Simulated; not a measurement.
**Run report: Si$_{4}$H$_{9}$O$_{3}$F, molecular dynamics (part 1 of 4)**

The run: molecular dynamics of Si$_{4}$H$_{9}$O$_{3}$F. Method and program: RKS CAM-B3LYP-D4/STO-3G.

It belongs to a series of runs on one base structure; here: dynamics from the last frame of an earlier run. Figures and captions count atoms from 1; the log counts them from 0 in places.

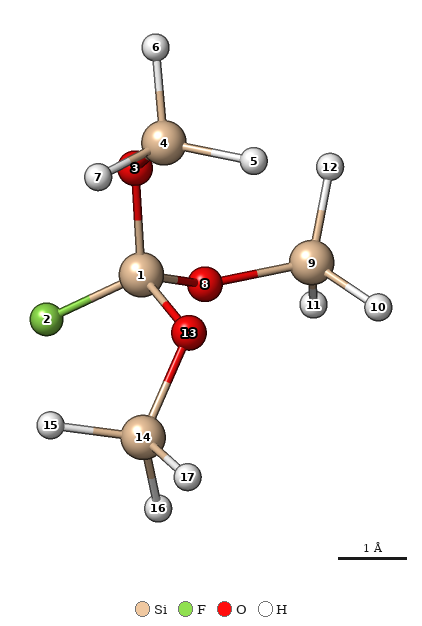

Figure 1. The input geometry (ball-and-stick view, seen at a tilt; atoms are numbered from 1 in the order of the input). Bond lengths as drawn: F–Si 1.66 Å, H–Si 1.36 to 1.51 Å and O–Si 1.59 to 1.73 Å.

Input file:
```yaml
crystal:
  periodic: [false, false, false]
  atoms:
    - { symbol: Si, position_ang: [-0.125604, -0.136597, 0.406153] }
    - { symbol: F, position_ang: [-0.113356, 0.119964, 2.04731] }
    - { symbol: O, position_ang: [1.344584, 0.017404, -0.38775] }
    - { symbol: Si, position_ang: [1.97917, -1.248259, -1.279891] }
    - { symbol: H, position_ang: [1.28156, -1.879029, -2.41125] }
    - { symbol: H, position_ang: [3.167228, -0.737064, -1.865081] }
    - { symbol: H, position_ang: [2.384788, -2.183961, -0.387627] }
    - { symbol: O, position_ang: [-1.185137, 0.953247, -0.045704] }
    - { symbol: Si, position_ang: [-1.973153, 1.614612, -1.413727] }
    - { symbol: H, position_ang: [-2.721735, 0.63372, -2.110976] }
    - { symbol: H, position_ang: [-2.926131, 2.501549, -0.859554] }
    - { symbol: H, position_ang: [-1.051035, 2.284727, -2.301057] }
    - { symbol: O, position_ang: [-0.689125, -1.673223, -0.073461] }
    - { symbol: Si, position_ang: [-1.400805, -2.647661, 1.160132] }
    - { symbol: H, position_ang: [-0.463169, -2.77696, 2.190977] }
    - { symbol: H, position_ang: [-2.71199, -2.131609, 1.705864] }
    - { symbol: H, position_ang: [-1.789111, -3.924554, 0.625989] }
basis:
  gaussian: { orbitals: STO-3G }
hamiltonian:
  xc: cam_b3lyp
  dispersion: d4
md:
  timestep: 1.0
  n_steps: 150
  ensemble: nvt_nose_hoover
  temperature: 1500.0
  initial_velocities: maxwell_boltzmann
  seed: 666237
  nose_hoover: { tau: 50.0, chain_length: 5 }
```

Run on 1 thread of Arm Neoverse V1, 24 GiB of memory available, shared host.

Run as:
```bash
dft run input.yaml --threads 1 --pin off --max-ram 2048MiB --backend cpu --events-out ev --progress --plain --runs-dir out
```

Output:
```
Engine: dft, aarch64-unknown-linux-gnu
Functional definition: CAM-B3LYP
  parameter alpha = 0.19
  parameter beta = 0.46
  parameter omega = 0.33/bohr
  parameter ac = 0.81
  exchange = (1 - alpha - beta)*b88_x + beta*b88_x_sr(omega) + alpha*exact_x + beta*exact_x_lr(omega)
  correlation = (1 - ac)*vwn5_c + ac*lyp_c
897 factors; integrals over basis functions are off by at most 8.4e-6 eV
349 factors; integrals over basis functions are off by at most 4.7e-7 eV
mean field evaluation 1: about -40015.5881 eV, gradient 4.4e1 eV
mean field evaluation 2: about -40019.6691 eV, gradient 3.1e1 eV
mean field evaluation 4: about -40022.4364 eV, gradient 9.8e-1 eV
mean field evaluation 8: about -40022.4083 eV, gradient 1.8e-2 eV
mean field -40022.40829185 eV, -1470.7963765629 hartree, gradient 5.1e-5 eV, S^2 0.000000; 0 other end points of the search recorded, 0 dependent functions left out
the calculation of the forces begins
reference -40022.40841708 eV, -1470.7963811648 hartree; 49, 49 occupied and 16, 16 virtual orbitals, 897 factors
md step     0: t =     0.00 fs  T =  1500.0 K  F+E_penalty+E_count = -40022.87013980 eV  E_kin = 2.908350 eV  conserved = -40019.96178982 eV  (23 SCF iters)
these checks for a lower state are left out or cut short: starts, cluster_reference, orbital_swaps, neighbouring_geometries, increment
897 factors; integrals over basis functions are off by at most 8.2e-6 eV
349 factors; integrals over basis functions are off by at most 4.6e-7 eV
mean field evaluation 16: about -40022.5237 eV, gradient 2.6e-2 eV
mean field -40022.48934666 eV, -1470.7993552720 hartree, gradient 1.7e-5 eV, S^2 0.000000; 0 other end points of the search recorded, 0 dependent functions left out
the calculation of the forces begins
reference -40022.48947231 eV, -1470.7993598896 hartree; 49, 49 occupied and 16, 16 virtual orbitals, 897 factors
md step     1: t =     1.00 fs  T =  1542.7 K  F+E_penalty+E_count = -40022.95054780 eV  E_kin = 2.991077 eV  conserved = -40019.95946209 eV  (28 SCF iters, 5 dispersion substeps)
[... from here on the SCF iterations and repeated set-up lines of each step are left out, up to the last step ...]
md step     2: t =     2.00 fs  T =  1385.6 K  F+E_penalty+E_count = -40022.62471292 eV  E_kin = 2.686507 eV  conserved = -40019.93816170 eV  (28 SCF iters, 5 dispersion substeps)
md step     3: t =     3.00 fs  T =  1164.8 K  F+E_penalty+E_count = -40022.18104257 eV  E_kin = 2.258346 eV  conserved = -40019.92277742 eV  (28 SCF iters, 5 dispersion substeps)
md step     4: t =     4.00 fs  T =  1001.7 K  F+E_penalty+E_count = -40021.85832837 eV  E_kin = 1.942224 eV  conserved = -40019.91665491 eV  (28 SCF iters, 5 dispersion substeps)
md step     5: t =     5.00 fs  T =   951.2 K  F+E_penalty+E_count = -40021.75977550 eV  E_kin = 1.844356 eV  conserved = -40019.91688843 eV  (28 SCF iters, 5 dispersion substeps)
md step     6: t =     6.00 fs  T =  1009.5 K  F+E_penalty+E_count = -40021.87935293 eV  E_kin = 1.957287 eV  conserved = -40019.92501015 eV  (28 SCF iters, 5 dispersion substeps)
md step     7: t =     7.00 fs  T =  1110.1 K  F+E_penalty+E_count = -40022.08809602 eV  E_kin = 2.152436 eV  conserved = -40019.94073581 eV  (28 SCF iters, 5 dispersion substeps)
md step     8: t =     8.00 fs  T =  1139.7 K  F+E_penalty+E_count = -40022.15596301 eV  E_kin = 2.209835 eV  conserved = -40019.95393279 eV  (27 SCF iters, 5 dispersion substeps)
md step     9: t =     9.00 fs  T =  1023.6 K  F+E_penalty+E_count = -40021.92007640 eV  E_kin = 1.984690 eV  conserved = -40019.94623926 eV  (28 SCF iters, 5 dispersion substeps)
md step    10: t =    10.00 fs  T =   848.4 K  F+E_penalty+E_count = -40021.54600525 eV  E_kin = 1.645007 eV  conserved = -40019.91496068 eV  (28 SCF iters, 5 dispersion substeps)
md step    11: t =    11.00 fs  T =   836.0 K  F+E_penalty+E_count = -40021.50666102 eV  E_kin = 1.620923 eV  conserved = -40019.90307042 eV  (28 SCF iters, 5 dispersion substeps)
md step    12: t =    12.00 fs  T =  1053.0 K  F+E_penalty+E_count = -40021.95758251 eV  E_kin = 2.041633 eV  conserved = -40019.93771653 eV  (28 SCF iters, 5 dispersion substeps)
md step    13: t =    13.00 fs  T =  1277.3 K  F+E_penalty+E_count = -40022.41069956 eV  E_kin = 2.476485 eV  conserved = -40019.96200762 eV  (27 SCF iters, 5 dispersion substeps)
md step    14: t =    14.00 fs  T =  1316.9 K  F+E_penalty+E_count = -40022.46941522 eV  E_kin = 2.553251 eV  conserved = -40019.95101934 eV  (26 SCF iters, 5 dispersion substeps)
md step    15: t =    15.00 fs  T =  1207.6 K  F+E_penalty+E_count = -40022.23183153 eV  E_kin = 2.341505 eV  conserved = -40019.93235139 eV  (27 SCF iters, 5 dispersion substeps)
md step    16: t =    16.00 fs  T =  1076.1 K  F+E_penalty+E_count = -40021.95886820 eV  E_kin = 2.086392 eV  conserved = -40019.92137023 eV  (24 SCF iters, 5 dispersion substeps)
md step    17: t =    17.00 fs  T =  1012.1 K  F+E_penalty+E_count = -40021.82381160 eV  E_kin = 1.962313 eV  conserved = -40019.91716230 eV  (27 SCF iters, 5 dispersion substeps)
md step    18: t =    18.00 fs  T =  1049.5 K  F+E_penalty+E_count = -40021.89186955 eV  E_kin = 2.034912 eV  conserved = -40019.91986281 eV  (26 SCF iters, 5 dispersion substeps)
md step    19: t =    19.00 fs  T =  1163.0 K  F+E_penalty+E_count = -40022.11510299 eV  E_kin = 2.254958 eV  conserved = -40019.93138373 eV  (26 SCF iters, 5 dispersion substeps)
md step    20: t =    20.00 fs  T =  1262.9 K  F+E_penalty+E_count = -40022.31537569 eV  E_kin = 2.448639 eV  conserved = -40019.94759884 eV  (26 SCF iters, 5 dispersion substeps)
md step    21: t =    21.00 fs  T =  1235.9 K  F+E_penalty+E_count = -40022.26024750 eV  E_kin = 2.396334 eV  conserved = -40019.95508273 eV  (26 SCF iters, 5 dispersion substeps)
md step    22: t =    22.00 fs  T =  1050.5 K  F+E_penalty+E_count = -40021.87429083 eV  E_kin = 2.036878 eV  conserved = -40019.93841301 eV  (26 SCF iters, 5 dispersion substeps)
md step    23: t =    23.00 fs  T =   849.8 K  F+E_penalty+E_count = -40021.44526853 eV  E_kin = 1.647701 eV  conserved = -40019.90723893 eV  (26 SCF iters, 5 dispersion substeps)
md step    24: t =    24.00 fs  T =   843.2 K  F+E_penalty+E_count = -40021.42703492 eV  E_kin = 1.634920 eV  conserved = -40019.91013490 eV  (26 SCF iters, 5 dispersion substeps)
md step    25: t =    25.00 fs  T =  1007.9 K  F+E_penalty+E_count = -40021.77318871 eV  E_kin = 1.954155 eV  conserved = -40019.94688103 eV  (26 SCF iters, 5 dispersion substeps)
md step    26: t =    26.00 fs  T =  1107.9 K  F+E_penalty+E_count = -40021.96416332 eV  E_kin = 2.148151 eV  conserved = -40019.95572616 eV  (26 SCF iters, 5 dispersion substeps)
md step    27: t =    27.00 fs  T =  1043.6 K  F+E_penalty+E_count = -40021.80972059 eV  E_kin = 2.023367 eV  conserved = -40019.93868541 eV  (26 SCF iters, 5 dispersion substeps)
md step    28: t =    28.00 fs  T =   903.8 K  F+E_penalty+E_count = -40021.51184441 eV  E_kin = 1.752374 eV  conserved = -40019.92378447 eV  (26 SCF iters, 5 dispersion substeps)
md step    29: t =    29.00 fs  T =   799.6 K  F+E_penalty+E_count = -40021.29093830 eV  E_kin = 1.550404 eV  conserved = -40019.91594185 eV  (27 SCF iters, 5 dispersion substeps)
md step    30: t =    30.00 fs  T =   795.5 K  F+E_penalty+E_count = -40021.26970513 eV  E_kin = 1.542305 eV  conserved = -40019.91386133 eV  (26 SCF iters, 5 dispersion substeps)
md step    31: t =    31.00 fs  T =   903.9 K  F+E_penalty+E_count = -40021.47386655 eV  E_kin = 1.752577 eV  conserved = -40019.92024415 eV  (25 SCF iters, 5 dispersion substeps)
md step    32: t =    32.00 fs  T =  1073.2 K  F+E_penalty+E_count = -40021.80089693 eV  E_kin = 2.080829 eV  conserved = -40019.93428478 eV  (26 SCF iters, 5 dispersion substeps)
md step    33: t =    33.00 fs  T =  1199.7 K  F+E_penalty+E_count = -40022.04074871 eV  E_kin = 2.326071 eV  conserved = -40019.94708372 eV  (26 SCF iters, 5 dispersion substeps)
md step    34: t =    34.00 fs  T =  1198.0 K  F+E_penalty+E_count = -40022.01692660 eV  E_kin = 2.322861 eV  conserved = -40019.94619687 eV  (27 SCF iters, 5 dispersion substeps)
md step    35: t =    35.00 fs  T =  1089.3 K  F+E_penalty+E_count = -40021.76932456 eV  E_kin = 2.112015 eV  conserved = -40019.92876909 eV  (24 SCF iters, 5 dispersion substeps)
md step    36: t =    36.00 fs  T =  1014.0 K  F+E_penalty+E_count = -40021.58544947 eV  E_kin = 1.966090 eV  conserved = -40019.90916225 eV  (27 SCF iters, 5 dispersion substeps)
md step    37: t =    37.00 fs  T =  1101.7 K  F+E_penalty+E_count = -40021.74750720 eV  E_kin = 2.135997 eV  conserved = -40019.92040931 eV  (27 SCF iters, 5 dispersion substeps)
md step    38: t =    38.00 fs  T =  1273.8 K  F+E_penalty+E_count = -40022.08738299 eV  E_kin = 2.469805 eV  conserved = -40019.94853110 eV  (27 SCF iters, 5 dispersion substeps)
md step    39: t =    39.00 fs  T =  1340.4 K  F+E_penalty+E_count = -40022.19099829 eV  E_kin = 2.598925 eV  conserved = -40019.94775504 eV  (27 SCF iters, 5 dispersion substeps)
md step    40: t =    40.00 fs  T =  1263.9 K  F+E_penalty+E_count = -40022.00215903 eV  E_kin = 2.450608 eV  conserved = -40019.93223305 eV  (27 SCF iters, 5 dispersion substeps)
md step    41: t =    41.00 fs  T =  1135.0 K  F+E_penalty+E_count = -40021.71659372 eV  E_kin = 2.200650 eV  conserved = -40019.92005830 eV  (27 SCF iters, 5 dispersion substeps)
md step    42: t =    42.00 fs  T =  1046.4 K  F+E_penalty+E_count = -40021.51646915 eV  E_kin = 2.028955 eV  conserved = -40019.91342429 eV  (28 SCF iters, 5 dispersion substeps)
md step    43: t =    43.00 fs  T =  1048.6 K  F+E_penalty+E_count = -40021.50059326 eV  E_kin = 2.033127 eV  conserved = -40019.91485716 eV  (28 SCF iters, 5 dispersion substeps)
md step    44: t =    44.00 fs  T =  1129.4 K  F+E_penalty+E_count = -40021.64447499 eV  E_kin = 2.189875 eV  conserved = -40019.92487542 eV  (28 SCF iters, 5 dispersion substeps)
md step    45: t =    45.00 fs  T =  1216.3 K  F+E_penalty+E_count = -40021.79996887 eV  E_kin = 2.358345 eV  conserved = -40019.93702899 eV  (29 SCF iters, 5 dispersion substeps)
md step    46: t =    46.00 fs  T =  1226.6 K  F+E_penalty+E_count = -40021.79714862 eV  E_kin = 2.378203 eV  conserved = -40019.94090217 eV  (28 SCF iters, 5 dispersion substeps)
md step    47: t =    47.00 fs  T =  1140.2 K  F+E_penalty+E_count = -40021.59719487 eV  E_kin = 2.210784 eV  conserved = -40019.93442767 eV  (29 SCF iters, 5 dispersion substeps)
md step    48: t =    48.00 fs  T =  1016.7 K  F+E_penalty+E_count = -40021.32291853 eV  E_kin = 1.971248 eV  conserved = -40019.92380251 eV  (28 SCF iters, 5 dispersion substeps)
md step    49: t =    49.00 fs  T =   958.8 K  F+E_penalty+E_count = -40021.17616001 eV  E_kin = 1.858958 eV  conserved = -40019.91184381 eV  (29 SCF iters, 5 dispersion substeps)
md step    50: t =    50.00 fs  T =  1032.8 K  F+E_penalty+E_count = -40021.31269104 eV  E_kin = 2.002474 eV  conserved = -40019.92800393 eV  (28 SCF iters, 5 dispersion substeps)
md step    51: t =    51.00 fs  T =  1132.2 K  F+E_penalty+E_count = -40021.49853325 eV  E_kin = 2.195306 eV  conserved = -40019.94655926 eV  (28 SCF iters, 5 dispersion substeps)
md step    52: t =    52.00 fs  T =  1122.6 K  F+E_penalty+E_count = -40021.44253111 eV  E_kin = 2.176639 eV  conserved = -40019.93609276 eV  (28 SCF iters, 5 dispersion substeps)
md step    53: t =    53.00 fs  T =  1032.2 K  F+E_penalty+E_count = -40021.22698757 eV  E_kin = 2.001381 eV  conserved = -40019.92170389 eV  (25 SCF iters, 5 dispersion substeps)
md step    54: t =    54.00 fs  T =   954.5 K  F+E_penalty+E_count = -40021.04302548 eV  E_kin = 1.850686 eV  conserved = -40019.91255685 eV  (28 SCF iters, 5 dispersion substeps)
md step    55: t =    55.00 fs  T =   957.0 K  F+E_penalty+E_count = -40021.02138786 eV  E_kin = 1.855593 eV  conserved = -40019.90947933 eV  (29 SCF iters, 5 dispersion substeps)
md step    56: t =    56.00 fs  T =  1057.9 K  F+E_penalty+E_count = -40021.19815344 eV  E_kin = 2.051258 eV  conserved = -40019.91553861 eV  (29 SCF iters, 5 dispersion substeps)
md step    57: t =    57.00 fs  T =  1210.9 K  F+E_penalty+E_count = -40021.47770906 eV  E_kin = 2.347811 eV  conserved = -40019.92672598 eV  (28 SCF iters, 5 dispersion substeps)
md step    58: t =    58.00 fs  T =  1336.6 K  F+E_penalty+E_count = -40021.69603422 eV  E_kin = 2.591560 eV  conserved = -40019.93279658 eV  (28 SCF iters, 5 dispersion substeps)
md step    59: t =    59.00 fs  T =  1393.9 K  F+E_penalty+E_count = -40021.77013743 eV  E_kin = 2.702573 eV  conserved = -40019.92925167 eV  (28 SCF iters, 5 dispersion substeps)
md step    60: t =    60.00 fs  T =  1404.0 K  F+E_penalty+E_count = -40021.75435979 eV  E_kin = 2.722228 eV  conserved = -40019.92746015 eV  (28 SCF iters, 5 dispersion substeps)
md step    61: t =    61.00 fs  T =  1393.9 K  F+E_penalty+E_count = -40021.69970290 eV  E_kin = 2.702610 eV  conserved = -40019.92544014 eV  (28 SCF iters, 5 dispersion substeps)
md step    62: t =    62.00 fs  T =  1397.1 K  F+E_penalty+E_count = -40021.66556527 eV  E_kin = 2.708881 eV  conserved = -40019.91729918 eV  (28 SCF iters, 5 dispersion substeps)
md step    63: t =    63.00 fs  T =  1438.9 K  F+E_penalty+E_count = -40021.72776989 eV  E_kin = 2.789897 eV  conserved = -40019.93053731 eV  (28 SCF iters, 5 dispersion substeps)
md step    64: t =    64.00 fs  T =  1440.5 K  F+E_penalty+E_count = -40021.70480054 eV  E_kin = 2.792962 eV  conserved = -40019.93620866 eV  (28 SCF iters, 5 dispersion substeps)
md step    65: t =    65.00 fs  T =  1348.6 K  F+E_penalty+E_count = -40021.48506214 eV  E_kin = 2.614892 eV  conserved = -40019.92441836 eV  (28 SCF iters, 5 dispersion substeps)
md step    66: t =    66.00 fs  T =  1220.6 K  F+E_penalty+E_count = -40021.19848665 eV  E_kin = 2.366529 eV  conserved = -40019.91303681 eV  (28 SCF iters, 5 dispersion substeps)
md step    67: t =    67.00 fs  T =  1136.0 K  F+E_penalty+E_count = -40021.00338504 eV  E_kin = 2.202554 eV  conserved = -40019.90599283 eV  (28 SCF iters, 5 dispersion substeps)
md step    68: t =    68.00 fs  T =  1142.5 K  F+E_penalty+E_count = -40020.99458878 eV  E_kin = 2.215136 eV  conserved = -40019.90745088 eV  (28 SCF iters, 5 dispersion substeps)
md step    69: t =    69.00 fs  T =  1226.9 K  F+E_penalty+E_count = -40021.14383146 eV  E_kin = 2.378820 eV  conserved = -40019.91625679 eV  (28 SCF iters, 5 dispersion substeps)
md step    70: t =    70.00 fs  T =  1328.9 K  F+E_penalty+E_count = -40021.32391526 eV  E_kin = 2.576676 eV  conserved = -40019.92289879 eV  (28 SCF iters, 5 dispersion substeps)
md step    71: t =    71.00 fs  T =  1407.0 K  F+E_penalty+E_count = -40021.44725308 eV  E_kin = 2.727946 eV  conserved = -40019.92024250 eV  (24 SCF iters, 5 dispersion substeps)
md step    72: t =    72.00 fs  T =  1475.5 K  F+E_penalty+E_count = -40021.55431576 eV  E_kin = 2.860845 eV  conserved = -40019.92000469 eV  (26 SCF iters, 5 dispersion substeps)
md step    73: t =    73.00 fs  T =  1530.7 K  F+E_penalty+E_count = -40021.65016674 eV  E_kin = 2.967878 eV  conserved = -40019.93434434 eV  (26 SCF iters, 5 dispersion substeps)
md step    74: t =    74.00 fs  T =  1511.9 K  F+E_penalty+E_count = -40021.58490955 eV  E_kin = 2.931370 eV  conserved = -40019.93018380 eV  (27 SCF iters, 5 dispersion substeps)
md step    75: t =    75.00 fs  T =  1467.9 K  F+E_penalty+E_count = -40021.45488450 eV  E_kin = 2.846146 eV  conserved = -40019.90828376 eV  (26 SCF iters, 5 dispersion substeps)
md step    76: t =    76.00 fs  T =  1502.3 K  F+E_penalty+E_count = -40021.51681613 eV  E_kin = 2.912891 eV  conserved = -40019.92518341 eV  (27 SCF iters, 5 dispersion substeps)
md step    77: t =    77.00 fs  T =  1528.8 K  F+E_penalty+E_count = -40021.55797133 eV  E_kin = 2.964220 eV  conserved = -40019.93603395 eV  (27 SCF iters, 5 dispersion substeps)
md step    78: t =    78.00 fs  T =  1454.1 K  F+E_penalty+E_count = -40021.38219188 eV  E_kin = 2.819388 eV  conserved = -40019.92468286 eV  (27 SCF iters, 5 dispersion substeps)
md step    79: t =    79.00 fs  T =  1326.7 K  F+E_penalty+E_count = -40021.10374932 eV  E_kin = 2.572390 eV  conserved = -40019.91061707 eV  (28 SCF iters, 5 dispersion substeps)
md step    80: t =    80.00 fs  T =  1237.8 K  F+E_penalty+E_count = -40020.90951679 eV  E_kin = 2.399966 eV  conserved = -40019.90418681 eV  (28 SCF iters, 5 dispersion substeps)
md step    81: t =    81.00 fs  T =  1231.9 K  F+E_penalty+E_count = -40020.88730343 eV  E_kin = 2.388550 eV  conserved = -40019.90770372 eV  (28 SCF iters, 5 dispersion substeps)
md step    82: t =    82.00 fs  T =  1288.6 K  F+E_penalty+E_count = -40020.98883107 eV  E_kin = 2.498507 eV  conserved = -40019.91341010 eV  (27 SCF iters, 5 dispersion substeps)
md step    83: t =    83.00 fs  T =  1375.9 K  F+E_penalty+E_count = -40021.14217735 eV  E_kin = 2.667766 eV  conserved = -40019.91189394 eV  (27 SCF iters, 5 dispersion substeps)
```

Cost: the CAM-B3LYP-D4/STO-3G dynamics run behind this (17 atoms in its input) needed 23 min on one thread of Arm Neoverse V1. The machine was shared with other jobs. The program was a development build.
